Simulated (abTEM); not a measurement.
# RbVF₃ seen along [001] in a scanning transmission electron microscope

RbVF₃ in the cubic space group Pm3̄m, with a = 4.236 Å. Multislice simulation (abTEM) with 300 keV electrons focused to a probe of 25 mrad half-angle, through 17 Å of crystal along [001], averaged over 2 snapshots of vibrating atoms. The potential is that of free atoms plus the change by bonding from a density by PBE in GPAW (a 550 eV cutoff and 5 × 5 × 5 k-points). The annular bright-field detector collects from 12 to 25 mrad.

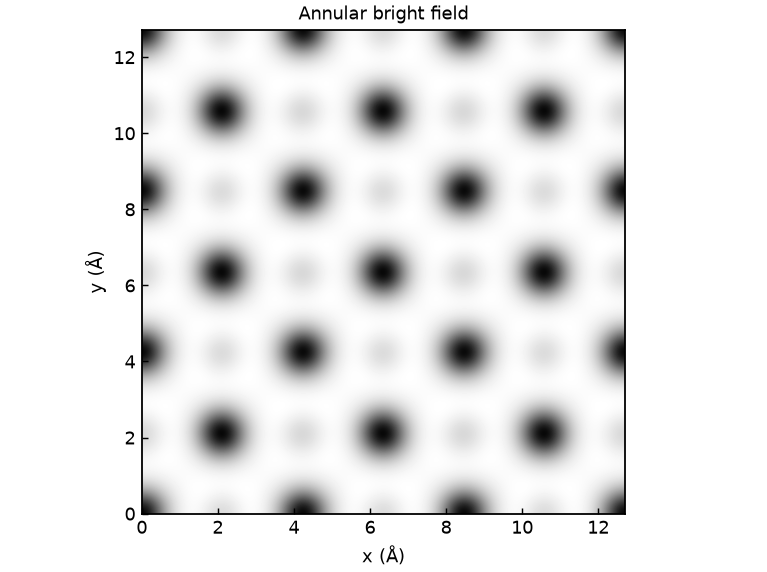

In the annular bright field atoms are dark: the V/F column lies about 11 % under the open gap and Rb about 11 %. F hardly shows in this way. In the length of one repeat the V/F column holds two atoms and the Rb column one.

The structure is taken as given: this run doesn't tell whether it is the form that the compound takes at room conditions.

Cost of the run (abTEM, STEM image, RbVF3): 58 s of wall time on 1 thread of Arm Neoverse N1, shared host.
